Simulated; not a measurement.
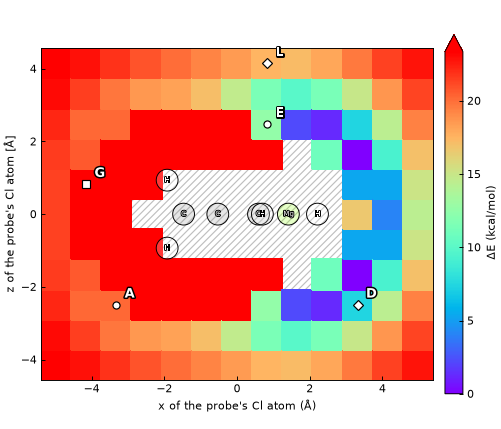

C₃H₄Mg (SMILES C#C[CH2][MgH]) with the probe Cl-. The probe is moved over the plane through the molecule's long axis and the normal of its main plane. Coordinates scanned: (1) x of the probe's Cl atom; (2) z of the probe's Cl atom. Nothing is relaxed (molecule and probe rigid). The scan uses a 13 × 11 grid; 72 points were computed and 50 follow by symmetry. At 21 points there is no value (left out of the scan, as a rule where atoms come close). All energies are given in kcal/mol relative to the lowest grid point. Energies and slopes of some neighbouring points disagree (a jump in structure or state, or too coarse a mesh). Method: RKS PBE0-D4/def2-SVPD.

The picture shows one coloured cell a grid point, labelled circles for the molecule's atoms, projected on the plane, one colour for all values above the top of the scale, hatched blanks where no value was computed, lettered points.

**Is G the lowest point of the computed grid?**

No. G lies 24 kcal/mol above the lowest grid point, which is at x of the probe's Cl atom = 3.32 Å, z of the probe's Cl atom = −1.66 Å [nearest 1 Mg at 2.68 Å].

**Rank the lettered points by energy, lowest first.**

D (7 kcal/mol), E (13 kcal/mol), L (18 kcal/mol), A (20 kcal/mol), G (24 kcal/mol).

The run behind this (9 atoms in its input) took 5.6 min (wall time) on one thread of Intel Xeon 6975P-C (Granite Rapids). Command: `dft run input.yaml --threads 1 --pin off --max-ram 2560MiB --backend cpu --events-out ev --progress --plain --runs-dir out`. The host was shared, so the time is rough. The program was a development build.
